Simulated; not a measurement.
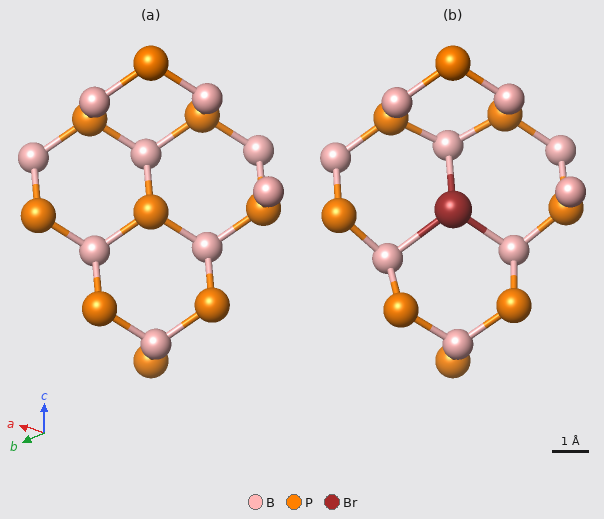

Left: perfect BP. Right: the same region with one point defect, after relaxing the atoms in a supercell of 64 sites. Style: ball-and-stick. Shown: the atoms within 4.6 Å of one point, in a slice 3.4 Å thick across the line of sight, from a free direction.

Theory: DFT, PBEsol, PAW, plane waves. Set-up: plane-wave cutoff 420 eV; k-point mesh 1 × 1 × 1; mesh shifted by (0.25, 0.25, 0.25); collinear spin. Fermi-Dirac smearing of 0.01 eV. A uniform background neutralises the charged cell. The axes drawn are those of the host's conventional cell.

> Which defect is it?

A phosphorus atom is replaced by bromine.

The charge state of the cell is −1.

> What does the relaxation do around it?

In the host the P atom has 4 B at 1.96 Å; the Br atom ends with 4 B at 2.15 to 2.34 Å. Of the host's atoms, a boron atom moves furthest from its site, by 0.33 Å. The Br atom itself moves 0.07 Å from where it was put. The cell's net moment is 0.99 μB.

Limits of the set-up: the cell is charged, on a uniform background, and energies carry no finite-size correction.

Timing: the PBEsol relaxation behind this (64 atoms in its input) took 50 s on 7 threads of Arm Neoverse V2. The command was `dft run in.yaml --threads 7 --pin off --max-ram 13300MiB --runs-dir r --events-out ev --progress --plain`. The machine was shared, and the program was a development build.
